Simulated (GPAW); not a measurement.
## WSeS (2H monolayer (Janus)): changed settings of a GW run in GPAW

A base run on WSeS (2H monolayer (Janus)), then changed inputs.

Method: PBE and many-body steps on it, plane waves, in GPAW 26.7.0.

**1. Set-up**

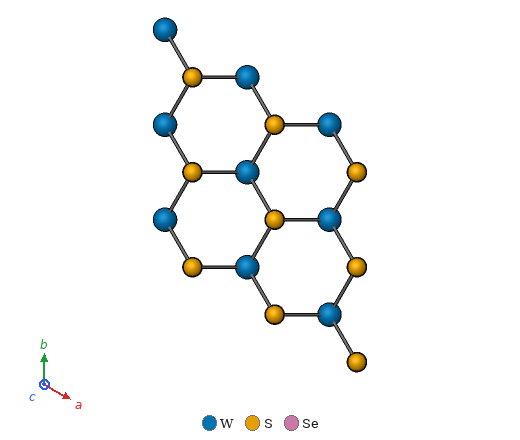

The cell as given, from above (tungsten blue, sulfur orange, selenium pink). 3×3×1 cells are drawn.

The cell holds 3 atoms: 1 W, 1 S and 1 Se. Its edges and angles: a = 3.251 Å, b = 3.251 Å, c = 14.600 Å, α = 90.0°, β = 90.0°, γ = 120.0°. Vacuum lies along c.

Coordinates:

```xyz
3
Lattice="3.2510 0.0000 0.0000 -1.6255 2.8154 0.0000 0.0000 0.0000 14.6000" Properties=species:S:1:pos:R:3
W     0.0000    1.8770    7.3586
S     1.6255    0.9385    8.8967
Se    1.6255    0.9385    5.6447
```

The structure was relaxed with PBE. The runs that relaxed it are not among those shown. Spin-orbit coupling is left out unless a step names it.

**2. Base**

This step: GPAW 26.7.0; G0W0 on PBE, plane waves, PAW.

Now the one-shot GW correction: screening in the RPA, then the self-energy of the levels asked for.

File run.py:

```python
import json
import numpy as np
from gpaw.mpi import world
from gpaw.response.g0w0 import G0W0

gw = G0W0('full.gpw',
    filename='gw',
    kpts=[0, 6],
    bands=(11, 15),
    ecut=18,
    nbands=23,
    truncation='2D',
    integrate_gamma='sphere',
    q0_correction=True,
    frequencies={'type': 'nonlinear', 'domega0': 0.15, 'omega2': 15.0},
    eta=0.1,
    nblocksmax=True)
gw.calculate()
res = {mode: {k: v for k, v in r.items() if k != 'sigma_eskwn'}
       for mode, r in gw.all_results.items()}

if world.rank == 0:
    with open('result.json', 'w') as f:
        json.dump(res, f, default=lambda x: x.tolist())
```

Run with:

```
> mpirun -n 4 gpaw python run.py
```

Numbers of over 12 decimals in the logs are rounded to 6 here.

What it wrote:

```text
Using integrator: PointIntegrator
NonLinearFrequencyDescriptor(from 0.000 to 86.196 eV, 171 points)
Nonperiodic BCs:  [False False  True]
Using integrator: PointIntegrator
NonLinearFrequencyDescriptor(from 0.000 to 86.196 eV, 171 points)
Nonperiodic BCs:  [False False  True]
Applying analytical 2D correction to W:
    Evaluating Gamma point contribution to W on a 19x19x1 grid
  ___  _ _ _
 |   || | | |
 | | || | | |
 |__ ||_____|
 |___|

BZ k-points: Symmetries present (total): 6

  [... matrices ...]
81 k-points: 9 x 9 x 1 Monkhorst-Pack grid
12 k-points in the irreducible part of the Brillouin zone
       k-points in crystal coordinates                weights
   0:     0.00000000    0.00000000    0.00000000          1/81
   1:     0.11111111    0.00000000    0.00000000          6/81
   2:     0.22222222   -0.11111111    0.00000000          6/81
   3:     0.22222222    0.00000000    0.00000000          6/81
   4:     0.33333333   -0.11111111    0.00000000         12/81
   5:     0.33333333    0.00000000    0.00000000          6/81
   6:     0.33333333    0.33333333    0.00000000          2/81
   7:     0.44444444   -0.22222222    0.00000000          6/81
   8:     0.44444444   -0.11111111    0.00000000         12/81
   9:     0.44444444    0.00000000    0.00000000          6/81
          ...
  11:     0.44444444    0.44444444    0.00000000          6/81

Distributing spins, k-points and bands (1 x 2 x 4) over 1 process
Number of blocks: 4

Quasi particle states:
k-points (IBZ indices): [0, 6]
Band range: (11, 15)
  [... matrices ...]
Computational parameters:
Plane wave cut-off: 18 eV
Number of bands: 23
Coulomb cutoff: 2D
Broadening: 0.1 eV

fxc modes: GW
Kernel: RPA
Using full-frequency real axis integration
Summing all q:

Calculating screened Coulomb potential
2D Coulomb truncation
NonLinearFrequencyDescriptor(from 0.000 to 86.196 eV, 171 points)
Removing empty qpoint cache files...

Calculating chi0 body with:
    Ground state adapter containing:
    Number of spins: 1
    Number of kpoints: 81
    Number of irreducible kpoints: 12
    Number of completely occupied states: 13
    Number of partially occupied states: 13
    Occupied states memory: 3.65625 M / cpu

    Linear response parametrization:
    q_c: [0.0, 0.0, 0.0]
    Number of frequency points: 171
    Planewave cutoff: 18.0
    Number of bands: 23
    Number of planewaves: 11
    Broadening (eta): 0.1
    comm.size: 4
    kncomm.size: 1
    blockcomm.size: 4

    Memory estimate of potentially large arrays:
        chi0_wGG: 0.078930 M / cpu
Integrating chi0 body.

Symmetries of q_c:
    Direct symmetries (Uq -> q): 6
    Indirect symmetries (TUq -> q): 6
In total 12 allowed symmetries.

  [... matrices ...]
12 groups of equivalent kpoints. 85.185185% reduction.

Integral kind: spectral function
Integrating chi0 head and wings.

Symmetries of q_c:
    Direct symmetries (Uq -> q): 6
    Indirect symmetries (TUq -> q): 6
In total 12 allowed symmetries.

  [... matrices ...]
12 groups of equivalent kpoints. 85.185185% reduction.

Integral kind: spectral function wings

Calculating chi0 body with:
    Ground state adapter containing:
    Number of spins: 1
    Number of kpoints: 81
    Number of irreducible kpoints: 12
    Number of completely occupied states: 13
    Number of partially occupied states: 13
    Occupied states memory: 3.65625 M / cpu

[... the further q-points ...]

Results:
f:      Occupation numbers
eps:     KS-eigenvalues [eV]
vxc:     KS vxc [eV]
exx:     Exact exchange [eV]
sigma:   Self-energies [eV]
dsigma:  Self-energy derivatives
Z:       Renormalization factors
qp:      QP-energies [eV]

k-point 0 (0): (0.000, 0.000, 0.000)                GW
band       f     eps     vxc     exx   sigma  dsigma       Z      qp
                                                                   GW
  11   1.000  -0.836 -18.322 -19.931   2.391  -0.323   0.756  -0.246
  12   1.000   0.352 -17.034 -18.107   1.863  -0.325   0.755   0.949
  13   0.000   3.323 -18.330 -13.789  -1.966  -0.322   0.756   5.271
  14   0.000   3.323 -18.330 -13.789  -1.966  -0.322   0.756   5.271

k-point 1 (6): (0.333, 0.333, 0.000)                GW
band       f     eps     vxc     exx   sigma  dsigma       Z      qp
                                                                   GW
  11   1.000  -1.880 -16.558 -19.554   3.260  -0.387   0.721  -1.689
  12   1.000   0.422 -17.946 -18.502   1.595  -0.314   0.761   1.213
  13   0.000   2.122 -19.725 -15.743  -1.552  -0.324   0.755   3.958
  14   0.000   3.523 -17.225 -12.519  -2.330  -0.321   0.757   5.322
```

It took 25 s on 4 MPI ranks of Arm Neoverse V1, shared host; peak memory 1.8 GiB; 99 s of CPU time.

This step gave:

```
G0W0 gap on the points computed              : 2.745 eV
least direct G0W0 gap on the computed points : 2.745 eV
Z at the valence top                         : 0.7610
Z at the conduction bottom                   : 0.7552
starting gap on the mesh                     : 1.700 eV
k of the valence top                         : 0.3333, 0.3333, 0
k of the conduction bottom                   : 0.3333, 0.3333, 0
```

The gap on the mesh goes from 1.70 eV to 2.74 eV, a correction of +1.04 eV.

**3. More bands than the file holds**

Changes to run.py since step 2:

```diff
@@ -9,4 +9,4 @@
     bands=(11, 15),
-    ecut=18,
-    nbands=23,
+    ecut=24,
+    nbands=453,
     truncation='2D',
```

Run with:

```
> mpirun -n 4 gpaw python run.py
```

What it wrote:

```text

--- the script ended with ---
AssertionError: (453, 176)
```

The job ended after 13 s (4 MPI ranks; peak memory 0.69 GiB).

The run stopped with an error after 13 s.

The fault put into this input: more bands than the file holds.

**4. The runs together**

Times are wall times on 4 MPI ranks of Arm Neoverse V1, shared host, good to a factor of about two.

| run | mesh | bands | screening cutoff (eV) | DFT gap (eV) | gap on the mesh (eV) | direct (eV) | time |
| --- | --- | --- | --- | --- | --- | --- | --- |
| base | 9×9×1 | 23 | 18 | 1.700 | 2.745 | 2.745 | 25 s |

**5. Outcome**

| Property | Result |
| --- | --- |
| base | 2.745 eV |
| known limits | not at the basis limit; no spin-orbit coupling |

In words: Bands and cutoff are finite, so the gap is not at the basis limit. The miss can reach some tenths of an eV and take either sign; the mesh is an error of its own. These stock PAW sets were not made for GW; the filled d or f shell of Se and W lies in the frozen core, which bears on start and correction. In the G0W0 run levels were corrected at 2 k points alone, so a gap called «on the mesh» is the least over those, and an edge elsewhere would be missed. Mesh or cutoff lie under what a gap needs, so these runs test behaviour and cost; their gaps are not to be quoted. The many-body steps are scalar-relativistic: spin-orbit coupling is not in them.

[Paths, hosts, dates, memory and timing lines, banners, echoed tables and standing remarks are left out of the program output.]

[Logs are printed without paths, hosts, clocks, repeated set-up lines and the standing remarks that a program may print on its own settings, such as how far it seeks lower states.]

[Runs of the session that timed out or met a known fault of the program may be left out.]

[Hosts, paths, dates, database ids (printed as entryN), source tags and the programs' standing remarks are cut or masked in the printed files.]
